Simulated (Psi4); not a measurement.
# C4H8S2 (1,3-dithiane) at M06-2X/6-31G(d) (spherical functions)

What is the vertical singlet–triplet gap of C4H8S2 (1,3-dithiane) at M06-2X/6-31G* (spherical functions)? 

The results are computed with Psi4 1.11.

### 1 The structure to begin with

C4H8S2 has 14 atoms, charge 0, and is taken as a singlet. As SMILES, `C1CSCSC1`. The coordinates come from a PBE0-D4/def2-TZVP relaxation. This is one conformer, not always the lowest.

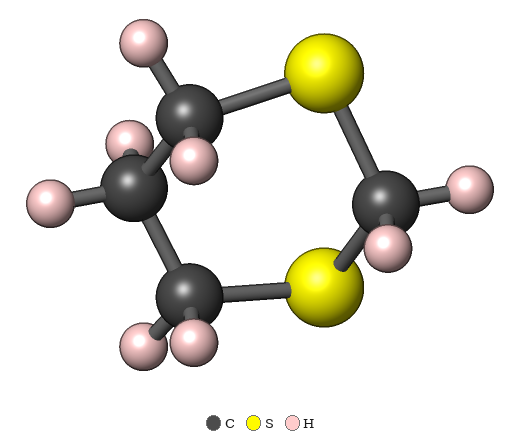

Viewed from a chosen angle; carbon dark grey, sulfur yellow, hydrogen pink.

### 2 A single-point energy at M06-2X/6-31G(d) (spherical functions)

File run.py:

```python
import numpy as np
from ase.calculators.psi4 import Psi4
from ase import Atoms

a = Atoms(['C', 'C', 'S', 'C', 'S', 'C', 'H', 'H', 'H', 'H', 'H', 'H', 'H', 'H'], positions=[
    [1.256860, 0.040180, -0.196830],
    [0.416360, 1.305280, -0.170760],
    [-1.126430, 1.188800, -1.099580],
    [-1.858430, -0.204000, -0.228720],
    [-0.906090, -1.728350, -0.288060],
    [0.600660, -1.134640, 0.508000],
    [1.481600, -0.230780, -1.231840],
    [2.209460, 0.251520, 0.304210],
    [0.189930, 1.594840, 0.861300],
    [0.957770, 2.135640, -0.628470],
    [-2.054570, 0.070550, 0.811470],
    [-2.814020, -0.410640, -0.712050],
    [1.269940, -1.997210, 0.521250],
    [0.376950, -0.881190, 1.550100],
])
calc = Psi4(atoms=a, method='m06-2x', basis='6-31G*', memory='2200MB', num_threads=1, charge=0, multiplicity=1, label='psi4-calc')
calc.psi4.set_options({'puream': True, 'e_convergence': 1e-09, 'd_convergence': 1e-08, 'scf_type': 'pk', 'dft_radial_points': 99, 'dft_spherical_points': 590})
a.calc = calc

print(f'energy: {a.get_potential_energy():.6f} eV')
```

Launch:

```console
python run.py
```

psi4-calc.dat:

```text
[...]
  Running in c1 symmetry.
[...]
  Nuclear repulsion =  379.740440734128413
[...]
  Multiplicity = 1
[...]
  Nalpha       = 32
  Nbeta        = 32
[...]
    Number of basis functions: 108
[...]
   @RKS iter   1:  -953.28779051737843   -2.64314e-02   5.12399e-03 DIIS/ADIIS
[...]
   @RKS iter  11:  -953.46133595566096   -1.98952e-11   7.01192e-09 DIIS
[...]
    Orbital Energies [Eh]
    ---------------------
    Doubly Occupied:
       1A    -89.893228     2A    -89.893223     3A    -10.592439
       4A    -10.572650     5A    -10.572624     6A    -10.552716
       7A     -8.255618     8A     -8.255609     9A     -6.174112
      10A     -6.174096    11A     -6.171851    12A     -6.171843
      13A     -6.167246    14A     -6.167241    15A     -0.950906
      16A     -0.868076    17A     -0.860837    18A     -0.719015
      19A     -0.714351    20A     -0.639799    21A     -0.558284
      22A     -0.528648    23A     -0.504436    24A     -0.502875
      25A     -0.467827    26A     -0.441578    27A     -0.433633
      28A     -0.420599    29A     -0.364401    30A     -0.362060
      31A     -0.285128    32A     -0.268249
[...]
  @RKS Final Energy:  -953.46133595566096
   => Energetics <=
    Nuclear Repulsion Energy =            379.7404407341284127
    One-Electron Energy =               -2065.8968033320866198
    Two-Electron Energy =                 768.9528761643184680
    DFT Exchange-Correlation Energy =     -36.2578495220212957
    Empirical Dispersion Energy =           0.0000000000000000
    VV10 Nonlocal Energy =                  0.0000000000000000
    Total Energy =                       -953.4613359556609566
[...]
 Multipole Moments:
 ------------------------------------------------------------------------------------
     Multipole            Electronic (a.u.)      Nuclear  (a.u.)        Total (a.u.)
 ------------------------------------------------------------------------------------
 L = 1.  Multiply by 2.5417464519 to convert [e a0] to [Debye]
 Dipole X            :         -4.6022257            5.1357022            0.5334766
 Dipole Y            :         -1.3012546            1.5318893            0.2306347
 Dipole Z            :         -3.4280671            4.1122586            0.6841916
 Magnitude           :                                                    0.8977236
[...]
```

Standard output:

```text
energy: -25945.004472 eV
```

It took 55 s on 1 thread of Intel Xeon Platinum 8559C (Emerald Rapids), shared host; peak memory 1.1 GiB.

### 3 The triplet: energy and forces at UM06-2X/6-31G(d) (spherical functions)

File c4h8s2.py:

```python
import psi4

psi4.set_memory('2200 MB')
psi4.set_num_threads(1)
psi4.set_output_file('run.log', False)

m = psi4.geometry("""
0 3
C
C 1 1.519078
S 2 1.804571 1 114.23269
C 3 1.798364 2 98.55358 1 58.39864
S 4 1.798365 3 115.14727 2 -60.2457
C 1 1.519074 2 113.39725 3 -65.77486
H 1 1.09324 6 109.65724 5 -57.16678
H 1 1.096883 7 107.5584 6 117.43685
H 2 1.095565 1 110.52611 7 -179.51067
H 2 1.091843 9 107.24087 1 -120.63167
H 4 1.093546 3 109.82728 2 64.33496
H 4 1.090624 11 108.1774 5 116.19801
H 6 1.091851 1 110.5984 7 60.90288
H 6 1.095562 13 107.24073 1 -120.58678
symmetry c1
no_reorient
no_com
""")

options = {'basis': '6-31G*', 'reference': 'uks', 'puream': True, 'e_convergence': 1e-09, 'd_convergence': 1e-08, 'scf_type': 'pk', 'dft_radial_points': 99, 'dft_spherical_points': 590, 'maxiter': 100}
psi4.set_options(options)

e_tot = psi4.gradient('m06-2x', molecule=m)
print('gradient / Eh bohr^-1')
print(e_tot.np.round(6))
```

Launch:

```console
python c4h8s2.py
```

run.log:

```text
[...]
  Running in c1 symmetry.
[...]
  Nuclear repulsion =  379.740404474606294
[...]
  Multiplicity = 3
[...]
  Nalpha       = 33
  Nbeta        = 31
[...]
    Number of basis functions: 108
[...]
   @UKS iter   1:  -953.05975588920569    2.01602e-01   5.55180e-03 ADIIS/DIIS
[...]
   @UKS iter  19:  -953.26219500934485    8.58336e-11   8.50220e-09 DIIS
[...]
   @S^2 Observed:                2.007999407E+00
[...]
  @UKS Final Energy:  -953.26219500934485
   => Energetics <=
    Nuclear Repulsion Energy =            379.7404044746062937
    One-Electron Energy =               -2064.9163474103866065
    Two-Electron Energy =                 768.1617622700119909
    DFT Exchange-Correlation Energy =     -36.2480143435764930
    Empirical Dispersion Energy =           0.0000000000000000
    VV10 Nonlocal Energy =                  0.0000000000000000
    Total Energy =                       -953.2621950093448504
  UHF NO Occupations:
  HONO-2 :   31  A 1.9980087
  HONO-1 :   32  A 1.0000000
[...]
 Multipole Moments:
 ------------------------------------------------------------------------------------
     Multipole            Electronic (a.u.)      Nuclear  (a.u.)        Total (a.u.)
 ------------------------------------------------------------------------------------
 L = 1.  Multiply by 2.5417464519 to convert [e a0] to [Debye]
 Dipole X            :         -0.1840990            0.4609297            0.2768307
 Dipole Y            :         -5.4966738            6.5715037            1.0748299
 Dipole Z            :          1.3713549           -1.4952211           -0.1238661
 Magnitude           :                                                    1.1167978
[...]
  -Total Gradient:
     Atom            X                  Y                   Z
    ------   -----------------  -----------------  -----------------
       1        0.002799591294    -0.008070643867     0.003852405276
       2       -0.007923204432    -0.003454681927     0.000102778412
       3        0.058715008296     0.002000253752    -0.027546391151
       4       -0.051712414222    -0.008159690689    -0.028777729325
       5        0.006672791678     0.025414863265     0.059326918104
       6       -0.004645873137    -0.004927074581    -0.005365866762
       7        0.001646010858     0.001111090376     0.000685561062
       8        0.002422314384    -0.001670967481     0.001901546125
       9       -0.003678824675    -0.000396096382     0.000952682556
      10        0.000956688897     0.001179275877     0.000402961750
      11       -0.009008998596    -0.001974375783    -0.004865300053
      12        0.003800613336    -0.000666827932     0.002455956624
[...]
```

On the terminal:

```text
gradient / Eh bohr^-1
[[ 0.0028   -0.008071  0.003852]
 [-0.007923 -0.003455  0.000103]
 [ 0.058715  0.002    -0.027546]
 [-0.051712 -0.00816  -0.028778]
 [ 0.006673  0.025415  0.059327]
 [-0.004646 -0.004927 -0.005366]
 [ 0.001646  0.001111  0.000686]
 [ 0.002422 -0.001671  0.001902]
 [-0.003679 -0.000396  0.000953]
 [ 0.000957  0.001179  0.000403]
 [-0.009009 -0.001974 -0.004865]
 [ 0.003801 -0.000667  0.002456]
 [ 0.001081  0.001124  0.000191]
 [-0.001128 -0.001546 -0.003309]]
```

It took 2.3 min on 1 thread of Intel Xeon Platinum 8559C (Emerald Rapids), shared host; peak memory 1.1 GiB.

### 4 What came out

Level: M06-2X/6-31G* (spherical functions).

| quantity | value |
| --- | --- |
| singlet: total energy | -953.46134 Eh |
| singlet: dipole moment | 2.28 D |
| singlet: HOMO energy | -7.30 eV |
| singlet: LUMO energy | 1.68 eV |
| singlet: HOMO–LUMO gap | 8.98 eV |
| triplet: total energy | -953.26220 Eh |
| triplet: dipole moment | 2.84 D |
| triplet: HOMO energy (highest over α and β) | -2.02 eV |
| triplet: ⟨S²⟩ | 2.008 |
| triplet: largest force on an atom | 3.337 eV/Å |
| vertical energy of the triplet above the singlet | 5.419 eV |

At this shape the triplet lies 5.42 eV (523 kJ/mol) above the singlet.
